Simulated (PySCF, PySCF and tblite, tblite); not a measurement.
# C5H7F3OS: conformers and averaged spectra, part 3 of 4

PySCF and tblite. Atoms count from 0.

## Step 11: Single-point energy, conformer 4: PBE0/def2-SVP in acetone

Job settings and geometry (Å):

```
{"job": {"xc": "PBE0", "basis": "def2-SVP", "solvent": "acetone", "kind": "sp"}, "charge": 0, "multiplicity": 1}
C     -2.817640     0.329093    -0.448267
C     -1.956685    -0.894278    -0.544047
O     -2.378104    -2.011275    -0.676337
C     -0.461811    -0.624034    -0.471726
S     -0.058457     0.271408     1.076722
C      1.715829    -0.098772     1.221039
C      2.571870     0.729631     0.281249
F      2.419949     2.043866     0.459857
F      2.316304     0.482677    -1.012337
F      3.876041     0.461022     0.464341
H     -2.638843     0.816478     0.509386
H     -2.552098     1.033246    -1.233619
H     -3.866369     0.058930    -0.532887
H      0.082030    -1.568415    -0.475520
H     -0.154415    -0.007879    -1.317559
H      1.895075    -1.157060     1.028227
H      2.000328     0.147393     2.244199
```

Log:

```text
coarse grid: 15744 points
cycle   1  E = -966.0706876853  dE =  1.435e+00  |g| = 1.126e+00  |ddm| = 4.351e+00
cycle   2  E = -965.6790576634  dE =  3.916e-01  |g| = 1.857e+00  |ddm| = 3.036e+00
cycle   3  E = -966.2965525958  dE = -6.175e-01  |g| = 2.210e-01  |ddm| = 2.264e+00
cycle   4  E = -966.3057148031  dE = -9.162e-03  |g| = 7.776e-02  |ddm| = 2.435e-01
cycle   5  E = -966.3067546184  dE = -1.040e-03  |g| = 1.770e-02  |ddm| = 8.023e-02
cycle   6  E = -966.3068212062  dE = -6.659e-05  |g| = 3.867e-03  |ddm| = 1.827e-02
cycle   7  E = -966.3068243023  dE = -3.096e-06  |g| = 1.052e-03  |ddm| = 4.706e-03
final grid: 151416 points
cycle   8  E = -966.4275634819  dE = -3.178e-05  |g| = 1.343e-02  |ddm| = 3.520e-02
cycle   9  E = -966.4275034684  dE =  6.001e-05  |g| = 2.207e-02  |ddm| = 3.105e-02
cycle  10  E = -966.4276007981  dE = -9.733e-05  |g| = 2.550e-03  |ddm| = 2.060e-02
cycle  11  E = -966.4276021436  dE = -1.345e-06  |g| = 2.768e-04  |ddm| = 2.758e-03
cycle  12  E = -966.4276021553  dE = -1.168e-08  |g| = 1.318e-04  |ddm| = 3.512e-04
cycle  13  E = -966.4276021588  dE = -3.556e-09  |g| = 1.797e-05  |ddm| = 1.337e-04
cycle  14  E = -966.4276021589  dE = -6.935e-11  |g| = 7.161e-06  |ddm| = 2.703e-05
converged SCF energy = -966.4276021589
```

Wall time 21 s (1 thread of Arm Neoverse N1, shared host); peak memory 0.8 GiB.

In short: HOMO -6.87 eV, LUMO -0.61 eV; dipole 1.32 D.

## Step 12: Averages: properties at WP04/pcSseg-1 in acetone

Job settings and geometry (Å):

```
{"job": {"study": "conf", "smiles": "CC(=O)CSCC(F)(F)F", "search": {"seed": 5510, "n_embed": 150, "ff_keep": 22, "window": 3.0, "nmax": 6, "temps": [220, 260, 298.15, 340, 380], "t_ref": 298.15, "order": 0.002}, "level": {"nmr": {"xc": "WP04", "basis": "pcSseg-1", "solvent": "acetone"}, "sp": {"xc": "PBE0", "basis": "def2-SVP", "solvent": "acetone"}}, "kind": "conf"}, "charge": 0, "multiplicity": 1}
C     -2.676219     0.036128     0.885909
C     -1.544304     0.370438    -0.038596
O     -1.228166     1.496425    -0.337647
C     -0.745991    -0.817855    -0.521112
S      0.595454    -1.035370     0.712751
C      1.575845     0.463029     0.397710
C      2.608934     0.252064    -0.691944
F      2.066523    -0.085102    -1.870232
F      3.495013    -0.704089    -0.390633
F      3.315239     1.374569    -0.906005
H     -3.094758     0.942236     1.315149
H     -3.449436    -0.487600     0.326213
H     -2.324229    -0.624716     1.675034
H     -1.310160    -1.746419    -0.500349
H     -0.296597    -0.654314    -1.498744
H      2.097665     0.710657     1.321567
H      0.908189     1.279259     0.111021
```

Log:

```text
conformer  sym    E(xTB)   E(DFT)   G(298.15 K)  weight  dipole/D
    1     C1      0.000    0.000    0.000   0.5698    3.817
    2     C1      0.849    0.868    0.728   0.1666    3.658
    3     C1      1.283    0.680    0.496   0.2465    2.850
    4     C1      3.409    3.177    2.078   0.0171    1.325

mean shielding (ppm) by class
class atoms           220 K      260 K   298.15 K      340 K      380 K
  0 C  0            143.612    143.579    143.556    143.535    143.519
  1 C  1            -39.476    -39.586    -39.667    -39.736    -39.787
  2 O  2           -266.926   -267.794   -268.497   -269.166    -269.73
  3 C  3            129.799    129.592    129.408    129.213    129.031
  4 S  4            446.235    446.984    447.592    448.187    448.707
  5 C  5            133.364    133.382    133.374    133.342    133.294
  6 C  6             33.346     33.379     33.403     33.425     33.441
  7 F  7,8,9        254.946    254.844     254.77    254.706    254.656
  8 H  10,11,12      29.505     29.508     29.511     29.515     29.518
  9 H  13,14         28.599     28.584     28.572     28.562     28.553
 10 H  15,16         28.424     28.422     28.421      28.42      28.42
```

The search (ETKDG and KDG, MMFF94s, GFN2-xTB) embedded 150 structures, kept 8 distinct ones after the force field and 6 after xTB; 4 were carried on (window 3.0 kcal/mol at the search's own energies). Energies: PBE0/def2-SVP in acetone with D3(BJ).

Conformer by conformer (298 K):

```
no.  group  mirror pair  ΔE xTB  ΔE DFT    ΔG  weight (%)  μ (D)  O2–C1–C3–S4 (°)  C1–C3–S4–C5 (°)  C3–S4–C5–C6 (°)     A, B, C (GHz)
  1     C1          yes    0.00    0.00  0.00        57.0   3.82               86              -68              -88  2.25, 0.63, 0.57
  2     C1          yes    0.85    0.87  0.73        16.7   3.66              -95               56             -114  1.70, 0.82, 0.71
  3     C1          yes    1.28    0.68  0.50        24.7   2.85              -15              -48              -62  1.66, 0.82, 0.69
  4     C1          yes    3.41    3.18  2.08         1.7   1.32             -124              159               77  2.61, 0.51, 0.49
```

Energies in kcal/mol. ΔG holds xTB vibrations and rotation, symmetry numbers and mirror pairs.

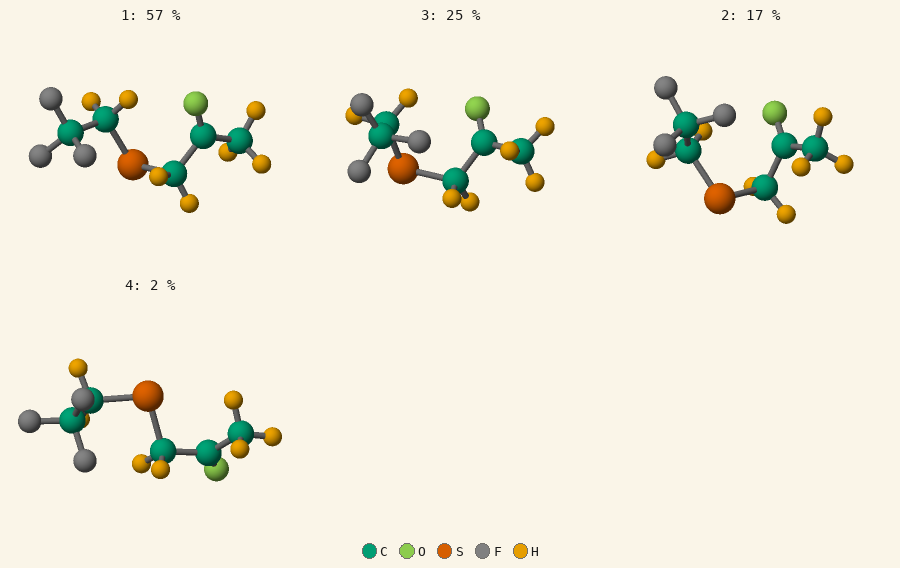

Conformers, most populated first.

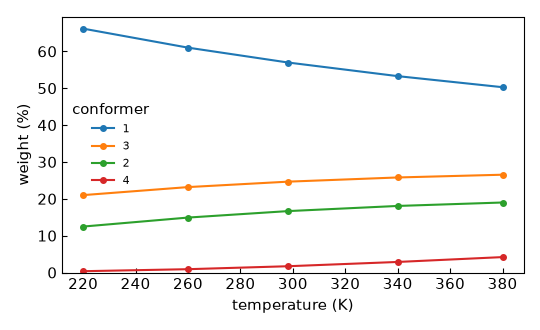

Weights against temperature.

Other ways of weighting, at the same temperature:

```
                                  scheme    1   3   2   4  mean μ (D)
                         DFT free energy   57  25  17   2        3.51
            DFT energy, symmetry counted   64  20  15   0        3.59
                        DFT energy alone   64  20  15   0        3.59
            xTB energy, symmetry counted   74   8  18   0        3.70
                         xTB free energy   68  11  20   1        3.65
                   lowest conformer only  100   0   0   0        3.82
                           equal weights   25  25  25  25        2.91
conformers found from three starts alone    0  60  40   0        3.18
```

Shifts against references run at the same level (13C TMS 175.9, 1H TMS 31.98 ppm of shielding), by class of atoms, at 298 K:

```
        atoms                                          environment       no. 1       no. 3       no. 2     average
           C1                               ketone carbonyl carbon       214.7       216.0       217.8       215.6
           C6                                           CF3 carbon       142.8       142.3       142.0       142.5
           C3                 sp3 CH2 bonded to S, α to a carbonyl        44.9        49.0        47.5        46.5
           C5                                  sp3 CH2 bonded to S        43.0        40.8        43.1        42.5
           C0                        methyl carbon α to a carbonyl        31.9        33.9        31.4        32.3
     H15, H16                   hydrogen on an sp3 CH2 bonded to S        3.53        3.63        3.54        3.56
     H13, H14  hydrogen on an sp3 CH2 bonded to S, α to a carbonyl        3.25        3.85        3.24        3.41
H10, H11, H12          hydrogen on a methyl carbon α to a carbonyl        2.50        2.36        2.54        2.47
           O2                                        ketone oxygen  -261.8 (σ)  -274.3 (σ)  -281.3 (σ)  -268.5 (σ)
           S4                                       sulfide sulfur     440 (σ)     469 (σ)     440 (σ)     448 (σ)
   F7, F8, F9                              fluorine of a CF3 group   255.9 (σ)   251.6 (σ)   255.8 (σ)   254.8 (σ)
```

Effective distances for nuclear Overhauser effects, ⟨r⁻⁶⟩^(−1/6) over all pairs of two classes (Å): H10···H13 3.03; H13···H15 3.38.

## Step 13: Shieldings, conformer 1: WP04/pcSseg-1 in cyclohexane

Job settings and geometry (Å):

```
{"job": {"xc": "WP04", "basis": "pcSseg-1", "solvent": "cyclohexane", "scf": {"conv": 1e-06}, "kind": "nmr", "pop": false}, "charge": 0, "multiplicity": 1}
C     -2.672545     0.016998     0.884841
C     -1.538882     0.356657    -0.050840
O     -1.258054     1.489691    -0.349367
C     -0.711767    -0.810275    -0.526290
S      0.578597    -0.981712     0.749155
C      1.575126     0.491499     0.404829
C      2.584059     0.237628    -0.695276
F      1.998406    -0.076658    -1.857168
F      3.414759    -0.762977    -0.385576
F      3.333758     1.326531    -0.908201
H     -3.082520     0.926245     1.319334
H     -3.451587    -0.500107     0.324846
H     -2.317461    -0.646666     1.671842
H     -1.259518    -1.750454    -0.528347
H     -0.272916    -0.620016    -1.504106
H      2.121774     0.730737     1.316510
H      0.951773     1.342218     0.123903
```

Log:

```text
final grid: 151416 points
cycle   1  E = -982.3503640075  dE =  1.495e+00  |g| = 1.653e+00  |ddm| = 3.772e+00
cycle   2  E = -981.2022716519  dE =  1.148e+00  |g| = 2.980e+00  |ddm| = 3.485e+00
cycle   3  E = -982.7321517741  dE = -1.530e+00  |g| = 5.109e-01  |ddm| = 2.985e+00
cycle   4  E = -982.7802975864  dE = -4.815e-02  |g| = 1.845e-01  |ddm| = 4.449e-01
cycle   5  E = -982.7854402973  dE = -5.143e-03  |g| = 5.489e-02  |ddm| = 1.277e-01
cycle   6  E = -982.7860138173  dE = -5.735e-04  |g| = 1.263e-02  |ddm| = 4.547e-02
cycle   7  E = -982.7860471039  dE = -3.329e-05  |g| = 3.763e-03  |ddm| = 1.246e-02
cycle   8  E = -982.7860499036  dE = -2.800e-06  |g| = 9.806e-04  |ddm| = 3.684e-03
cycle   9  E = -982.7860501109  dE = -2.073e-07  |g| = 2.419e-04  |ddm| = 9.233e-04
converged SCF energy = -982.7860501109

GIAO shielding tensors (ppm)
atom      isotropic    diamagn.    paramagn.     s11        s22        s33       span
  0 C      143.859     252.311    -108.452    120.970    133.392    177.215     56.245
  1 C      -33.249     253.374    -286.623   -114.437    -72.887     87.576    202.014
  2 O     -276.682     406.790    -683.472   -791.520   -353.817    315.291   1106.811
  3 C      131.792     257.586    -125.794    122.867    129.961    142.549     19.682
  4 S      448.876    1062.995    -614.120    337.863    375.238    633.526    295.663
  5 C      132.875     255.474    -122.599    116.747    127.405    154.474     37.727
  6 C       34.309     247.963    -213.655     28.781     31.882     42.263     13.482
  7 F      261.384     480.404    -219.020    177.242    257.816    349.095    171.853
  8 F      256.733     474.201    -217.468    167.428    251.329    351.441    184.013
  9 F      250.859     472.223    -221.364    160.225    245.110    347.242    187.017
 10 H       29.967      28.473       1.494     26.663     28.254     34.984      8.321
 11 H       29.753      27.613       2.140     26.462     28.646     34.152      7.690
 12 H       29.011      31.109      -2.099     25.050     30.311     31.671      6.620
 13 H       29.043      32.920      -3.877     25.029     27.303     34.797      9.769
 14 H       28.708      33.890      -5.182     23.742     29.370     33.014      9.272
 15 H       29.129      30.045      -0.916     23.840     28.496     35.052     11.212
 16 H       28.326      34.139      -5.813     22.918     29.320     32.740      9.822
```

Run time: 54 s. Hardware: 1 thread of Arm Neoverse N1, shared host; peak memory 1.2 GiB.

In short: HOMO -8.19 eV, LUMO -3.16 eV; dipole 3.52 D.

## Step 14: Single-point energy, conformer 1: r2SCAN/6-31+G* in cyclohexane

The job, as its differences from that of step 13:

```diff
@@ -1,2 +1,2 @@
-{"job": {"xc": "WP04", "basis": "pcSseg-1", "solvent": "cyclohexane", "scf": {"conv": 1e-06}, "kind": "nmr", "pop": false}, "charge": 0, "multiplicity": 1}
+{"job": {"xc": "r2SCAN", "basis": "6-31+G*", "solvent": "cyclohexane", "kind": "sp"}, "charge": 0, "multiplicity": 1}
 C     -2.672545     0.016998     0.884841
```

Log:

```text
coarse grid: 70600 points
cycle   1  E = -967.1840351214  dE =  1.367e+00  |g| = 1.066e+00  |ddm| = 4.467e+00
cycle   2  E = -966.4685040174  dE =  7.155e-01  |g| = 2.165e+00  |ddm| = 8.783e+00
cycle   3  E = -967.3655487902  dE = -8.970e-01  |g| = 3.885e-01  |ddm| = 8.475e+00
cycle   4  E = -967.3971716303  dE = -3.162e-02  |g| = 8.657e-02  |ddm| = 5.458e-01
cycle   5  E = -967.3982152922  dE = -1.044e-03  |g| = 3.746e-02  |ddm| = 1.835e-01
cycle   6  E = -967.3985166257  dE = -3.013e-04  |g| = 6.847e-03  |ddm| = 4.924e-02
cycle   7  E = -967.3985279198  dE = -1.129e-05  |g| = 1.992e-03  |ddm| = 1.801e-02
cycle   8  E = -967.3985289041  dE = -9.842e-07  |g| = 5.927e-04  |ddm| = 4.799e-03
final grid: 151416 points
cycle   9  E = -967.3990940847  dE = -1.017e-06  |g| = 2.516e-03  |ddm| = 1.669e-02
cycle  10  E = -967.3990883389  dE =  5.746e-06  |g| = 5.820e-03  |ddm| = 1.173e-02
cycle  11  E = -967.3990953701  dE = -7.031e-06  |g| = 5.853e-04  |ddm| = 8.536e-03
cycle  12  E = -967.3990954485  dE = -7.842e-08  |g| = 9.422e-05  |ddm| = 8.805e-04
cycle  13  E = -967.3990954504  dE = -1.928e-09  |g| = 3.008e-05  |ddm| = 1.690e-04
cycle  14  E = -967.3990954506  dE = -1.571e-10  |g| = 5.686e-06  |ddm| = 3.487e-05
converged SCF energy = -967.3990954506
```

Wall time 41 s (1 thread of Arm Neoverse N1, shared host); peak memory 1 GiB.

In short: HOMO -5.89 eV, LUMO -1.78 eV; dipole 3.32 D.

## Step 15: Shieldings, conformer 2: WP04/pcSseg-1 in cyclohexane

Job settings and geometry (Å):

```
{"job": {"xc": "WP04", "basis": "pcSseg-1", "solvent": "cyclohexane", "scf": {"conv": 1e-06}, "kind": "nmr", "pop": false}, "charge": 0, "multiplicity": 1}
C     -2.093543    -0.559073    -0.076677
C     -1.018897     0.255435    -0.744884
O     -0.394187    -0.131478    -1.698124
C     -0.705292     1.589338    -0.107823
S      0.368672     1.281609     1.328846
C      1.700868     0.299531     0.574079
C      1.687937    -1.105475     1.139184
F      2.635363    -1.856754     0.566254
F      0.515729    -1.719913     0.945420
F      1.922201    -1.105522     2.456409
H     -2.096501    -1.569035    -0.480111
H     -1.917589    -0.586226     0.997643
H     -3.061344    -0.091729    -0.257208
H     -0.214404     2.245909    -0.827044
H     -1.591860     2.071368     0.301263
H      2.662023     0.752318     0.817959
H      1.593828     0.241727    -0.509070
```

Log:

```text
final grid: 151416 points
cycle   1  E = -982.3472425788  dE =  1.496e+00  |g| = 1.653e+00  |ddm| = 3.778e+00
cycle   2  E = -981.1809427471  dE =  1.166e+00  |g| = 2.994e+00  |ddm| = 3.497e+00
cycle   3  E = -982.7270336760  dE = -1.546e+00  |g| = 5.199e-01  |ddm| = 3.007e+00
cycle   4  E = -982.7768739457  dE = -4.984e-02  |g| = 1.866e-01  |ddm| = 4.548e-01
cycle   5  E = -982.7821160530  dE = -5.242e-03  |g| = 5.590e-02  |ddm| = 1.286e-01
cycle   6  E = -982.7827099957  dE = -5.939e-04  |g| = 1.315e-02  |ddm| = 4.827e-02
cycle   7  E = -982.7827459243  dE = -3.593e-05  |g| = 3.975e-03  |ddm| = 1.320e-02
cycle   8  E = -982.7827490271  dE = -3.103e-06  |g| = 1.084e-03  |ddm| = 3.761e-03
cycle   9  E = -982.7827492841  dE = -2.570e-07  |g| = 2.514e-04  |ddm| = 1.039e-03
converged SCF energy = -982.7827492841

GIAO shielding tensors (ppm)
atom      isotropic    diamagn.    paramagn.     s11        s22        s33       span
  0 C      143.831     253.510    -109.680    121.447    134.786    175.259     53.812
  1 C      -37.775     252.867    -290.643   -121.488    -80.977     89.139    210.626
  2 O     -305.877     407.106    -712.983   -842.696   -387.008    312.073   1154.769
  3 C      129.291     256.301    -127.010    120.652    125.374    141.847     21.195
  4 S      451.909    1061.288    -609.380    346.826    378.678    630.222    283.396
  5 C      133.391     256.093    -122.702    112.883    132.302    154.990     42.107
  6 C       35.181     245.300    -210.119     30.425     33.001     42.118     11.693
  7 F      254.166     473.680    -219.515    162.640    251.804    348.054    185.414
  8 F      259.584     482.945    -223.361    176.825    255.429    346.499    169.674
  9 F      255.054     474.056    -219.002    168.435    246.438    350.289    181.854
 10 H       29.921      30.860      -0.940     26.894     28.609     34.259      7.366
 11 H       28.676      32.319      -3.644     25.684     29.494     30.849      5.165
 12 H       29.823      28.124       1.699     26.347     28.400     34.721      8.374
 13 H       28.988      31.426      -2.437     24.887     26.871     35.207     10.320
 14 H       28.875      31.068      -2.193     25.117     26.937     34.570      9.453
 15 H       28.632      28.382       0.250     23.184     28.009     34.702     11.518
 16 H       28.775      34.328      -5.553     24.576     28.678     33.072      8.496
```

Run time: 56 s. Hardware: 1 thread of Arm Neoverse N1, shared host; peak memory 1.1 GiB.

This run: HOMO -8.23 eV, LUMO -3.23 eV; dipole 3.25 D.

## Step 16: Single-point energy, conformer 2: r2SCAN/6-31+G* in cyclohexane

The job, as its differences from that of step 15:

```diff
@@ -1,2 +1,2 @@
-{"job": {"xc": "WP04", "basis": "pcSseg-1", "solvent": "cyclohexane", "scf": {"conv": 1e-06}, "kind": "nmr", "pop": false}, "charge": 0, "multiplicity": 1}
+{"job": {"xc": "r2SCAN", "basis": "6-31+G*", "solvent": "cyclohexane", "kind": "sp"}, "charge": 0, "multiplicity": 1}
 C     -2.093543    -0.559073    -0.076677
```

Log:

```text
coarse grid: 70600 points
cycle   1  E = -967.1830993892  dE =  1.367e+00  |g| = 1.065e+00  |ddm| = 4.785e+00
cycle   2  E = -966.4617005979  dE =  7.214e-01  |g| = 2.172e+00  |ddm| = 9.879e+00
cycle   3  E = -967.3630168437  dE = -9.013e-01  |g| = 3.933e-01  |ddm| = 9.541e+00
cycle   4  E = -967.3954675063  dE = -3.245e-02  |g| = 8.816e-02  |ddm| = 6.847e-01
cycle   5  E = -967.3965491413  dE = -1.082e-03  |g| = 3.811e-02  |ddm| = 2.352e-01
cycle   6  E = -967.3968625124  dE = -3.134e-04  |g| = 7.283e-03  |ddm| = 6.393e-02
cycle   7  E = -967.3968751053  dE = -1.259e-05  |g| = 2.149e-03  |ddm| = 1.906e-02
cycle   8  E = -967.3968762144  dE = -1.109e-06  |g| = 6.532e-04  |ddm| = 5.259e-03
final grid: 151416 points
cycle   9  E = -967.3974862720  dE = -9.478e-07  |g| = 2.585e-03  |ddm| = 2.020e-02
cycle  10  E = -967.3974801992  dE =  6.073e-06  |g| = 5.994e-03  |ddm| = 1.386e-02
cycle  11  E = -967.3974876125  dE = -7.413e-06  |g| = 6.094e-04  |ddm| = 1.036e-02
cycle  12  E = -967.3974876955  dE = -8.298e-08  |g| = 1.071e-04  |ddm| = 9.846e-04
cycle  13  E = -967.3974876980  dE = -2.558e-09  |g| = 3.059e-05  |ddm| = 2.283e-04
cycle  14  E = -967.3974876982  dE = -1.576e-10  |g| = 6.621e-06  |ddm| = 3.826e-05
converged SCF energy = -967.3974876982
```

Run time: 45 s. Hardware: 1 thread of Arm Neoverse N1, shared host; peak memory 1 GiB.

This run: HOMO -5.96 eV, LUMO -1.87 eV; dipole 3.09 D.

## Step 17: Shieldings, conformer 3: WP04/pcSseg-1 in cyclohexane

Job settings and geometry (Å):

```
{"job": {"xc": "WP04", "basis": "pcSseg-1", "solvent": "cyclohexane", "scf": {"conv": 1e-06}, "kind": "nmr", "pop": false}, "charge": 0, "multiplicity": 1}
C      2.313425     0.739400    -0.355143
C      1.368479    -0.433772    -0.281233
O      1.248556    -1.225492    -1.176234
C      0.570313    -0.513393     1.005240
S     -0.930924    -1.524918     0.888197
C     -1.691343    -0.891853    -0.629444
C     -2.001014     0.585890    -0.565778
F     -2.732391     0.963701    -1.621766
F     -0.884806     1.336199    -0.575644
F     -2.684711     0.918509     0.532667
H      2.810254     0.910064     0.597729
H      3.046316     0.574829    -1.142068
H      1.722305     1.622461    -0.599778
H      1.191072    -1.025665     1.743912
H      0.352481     0.487241     1.381907
H     -2.633433    -1.430339    -0.732004
H     -1.071577    -1.080831    -1.506875
```

Log:

```text
final grid: 151416 points
cycle   1  E = -982.3444860021  dE =  1.497e+00  |g| = 1.656e+00  |ddm| = 3.788e+00
cycle   2  E = -981.1864618205  dE =  1.158e+00  |g| = 2.998e+00  |ddm| = 3.665e+00
cycle   3  E = -982.7271247595  dE = -1.541e+00  |g| = 5.180e-01  |ddm| = 3.156e+00
cycle   4  E = -982.7768594368  dE = -4.973e-02  |g| = 1.852e-01  |ddm| = 4.605e-01
cycle   5  E = -982.7821410609  dE = -5.282e-03  |g| = 5.367e-02  |ddm| = 1.348e-01
cycle   6  E = -982.7826809643  dE = -5.399e-04  |g| = 1.327e-02  |ddm| = 4.542e-02
cycle   7  E = -982.7827174878  dE = -3.652e-05  |g| = 3.845e-03  |ddm| = 1.411e-02
cycle   8  E = -982.7827204447  dE = -2.957e-06  |g| = 1.001e-03  |ddm| = 3.876e-03
cycle   9  E = -982.7827206547  dE = -2.100e-07  |g| = 2.326e-04  |ddm| = 8.949e-04
converged SCF energy = -982.7827206547

GIAO shielding tensors (ppm)
atom      isotropic    diamagn.    paramagn.     s11        s22        s33       span
  0 C      141.612     252.649    -111.037    120.386    126.721    177.728     57.342
  1 C      -36.586     252.999    -289.584   -123.713    -71.222     85.178    208.891
  2 O     -298.835     405.892    -704.727   -832.668   -403.482    339.645   1172.314
  3 C      127.042     258.188    -131.146    106.353    116.934    157.840     51.487
  4 S      469.719    1060.613    -590.895    365.180    384.969    659.008    293.828
  5 C      135.056     254.919    -119.862    114.174    132.464    158.531     44.357
  6 C       34.756     243.480    -208.723     28.715     31.785     43.770     15.055
  7 F      248.553     472.598    -224.045    155.567    241.470    348.622    193.055
  8 F      252.929     484.291    -231.362    168.461    253.676    336.650    168.188
  9 F      255.992     476.124    -220.132    163.123    256.566    348.287    185.164
 10 H       29.636      29.437       0.199     26.275     29.576     33.056      6.781
 11 H       29.800      28.240       1.561     26.298     28.026     35.077      8.779
 12 H       29.682      32.108      -2.426     26.316     30.497     32.232      5.916
 13 H       28.836      30.598      -1.762     24.320     27.536     34.652     10.332
 14 H       27.946      35.078      -7.132     24.512     26.791     32.534      8.022
 15 H       29.170      27.625       1.545     24.095     27.932     35.481     11.386
 16 H       28.193      32.685      -4.492     23.714     28.323     32.544      8.830
```

It took 54 s on 1 thread of Arm Neoverse N1, shared host; peak memory 1.2 GiB.

In short: HOMO -8.11 eV, LUMO -3.03 eV; dipole 2.35 D.

(Part 3 of 4 ends here.)
